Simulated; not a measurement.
Input

```
crystal:
  periodic: [false, false, false]
  atoms:
    - {symbol: Co, position_ang: [0.033463, 0.043971, -0.040454]}
    - {symbol: S, position_ang: [-0.429932, 0.354984, 2.134204]}
    - {symbol: C, position_ang: [0.933154, 0.568254, 3.127202]}
    - {symbol: C, position_ang: [0.594335, 0.732306, 4.594009]}
    - {symbol: C, position_ang: [2.294303, 0.599388, 2.779295]}
    - {symbol: C, position_ang: [2.938901, 0.479988, 1.535713]}
    - {symbol: C, position_ang: [4.452315, 0.539814, 1.539821]}
    - {symbol: S, position_ang: [2.269239, 0.248513, -0.007851]}
    - {symbol: H, position_ang: [1.178247, 1.561225, 5.043962]}
    - {symbol: H, position_ang: [-0.483887, 0.926908, 4.746748]}
    - {symbol: H, position_ang: [0.855492, -0.195090, 5.147753]}
    - {symbol: H, position_ang: [2.978589, 0.750598, 3.632828]}
    - {symbol: H, position_ang: [4.806526, 1.427482, 2.103710]}
    - {symbol: H, position_ang: [4.865179, 0.579782, 0.514680]}
    - {symbol: H, position_ang: [4.866704, -0.358720, 2.045500]}
    - {symbol: S, position_ang: [-2.146879, -0.440101, -0.270147]}
    - {symbol: C, position_ang: [-3.152796, 0.910534, -0.501964]}
    - {symbol: C, position_ang: [-4.621841, 0.559775, -0.613650]}
    - {symbol: C, position_ang: [-2.813778, 2.271624, -0.588170]}
    - {symbol: C, position_ang: [-1.571519, 2.926325, -0.520376]}
    - {symbol: C, position_ang: [-1.586594, 4.436969, -0.628722]}
    - {symbol: S, position_ang: [-0.018108, 2.272823, -0.308180]}
    - {symbol: H, position_ang: [-5.095253, 1.107034, -1.454605]}
    - {symbol: H, position_ang: [-4.774537, -0.526100, -0.759494]}
    - {symbol: H, position_ang: [-5.153219, 0.857824, 0.315786]}
    - {symbol: H, position_ang: [-3.675125, 2.946273, -0.739321]}
    - {symbol: H, position_ang: [-2.163110, 4.758180, -1.520962]}
    - {symbol: H, position_ang: [-0.564838, 4.854863, -0.694845]}
    - {symbol: H, position_ang: [-2.085009, 4.877275, 0.261482]}
    - {symbol: S, position_ang: [0.290141, -2.120934, 0.495106]}
    - {symbol: C, position_ang: [0.491496, -3.162128, -0.833604]}
    - {symbol: C, position_ang: [0.623759, -4.620160, -0.446009]}
    - {symbol: C, position_ang: [0.536278, -2.859791, -2.205147]}
    - {symbol: C, position_ang: [0.436732, -1.636751, -2.891223]}
    - {symbol: C, position_ang: [0.502405, -1.692649, -4.403391]}
    - {symbol: S, position_ang: [0.226151, -0.068459, -2.274336]}
    - {symbol: H, position_ang: [1.440083, -5.108186, -1.017030]}
    - {symbol: H, position_ang: [0.818950, -4.740890, 0.636184]}
    - {symbol: H, position_ang: [-0.316964, -5.161345, -0.685237]}
    - {symbol: H, position_ang: [0.676655, -3.737814, -2.860248]}
    - {symbol: H, position_ang: [1.397553, -2.259568, -4.733507]}
    - {symbol: H, position_ang: [0.535406, -0.682167, -4.851435]}
    - {symbol: H, position_ang: [-0.388649, -2.221858, -4.804064]}
basis:
  gaussian: {orbitals: def2-TZVP, fitting: {mean_field: def2-universal-jkfit}, initial_orbitals: start.molden}
hamiltonian: {xc: pbe0, dispersion: d4}
scf: {omitted_lower_state_checks: [starts]}
output: {forces: true, orbitals: {seedname: orbitals}}
```

Launched as:

```sh
dft run in.yaml --threads 2 --pin off --events-out ev --progress --plain --max-ram 20480MiB --backend cuda --devices 0, --max-vram 18GiB
```

Geometry: PBE-D4/def2-SVP; not at a stationary point (largest force 0.8 eV/Å).

Computed with RKS PBE0-D4/def2-TZVP.

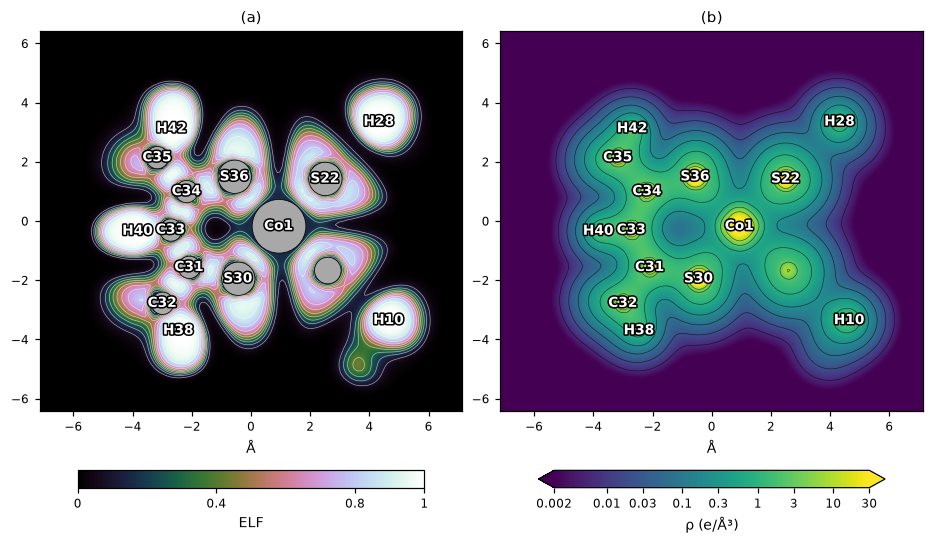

C₁₅H₂₁CoS₆. (a) electron localisation function; (b) electron density on the plane of atoms C31, C33 and C34. Grey discs cover the atomic cores in the ELF map.

Question: Describe what can be read from this map.

Answer: Atoms in the plane: Co, H, S and C. C–C (1.41 Å): ρ is about 2.1 e/Å³ halfway; the ELF peaks at about 0.90 between the atoms; a covalent bond. C–S (1.70 Å): ρ at the midpoint is about 1.5 e/Å³; the ELF peaks at about 0.90 between the atoms; a covalent bond. Co–S (2.24 Å): ρ is about 0.6 e/Å³ halfway; the ELF peaks at about 0.90 between the atoms. C–H (1.11 Å): ρ at the midpoint is about 2 e/Å³; the ELF climbs to about 1 towards the hydrogen, as it does in any bond to H; a covalent bond by its length. C–C (1.51 Å): the density is about 1.7 e/Å³ at the midpoint; the ELF peaks at about 0.95 between the atoms; a shared electron pair.

Time and hardware: the PBE0-D4/def2-TZVP single point behind this (43 atoms in its input) took 11 s on one NVIDIA H100 GPU, with 2 threads of AMD EPYC 7R13. The host and GPU were shared, so the time is rough. The program was a development build.
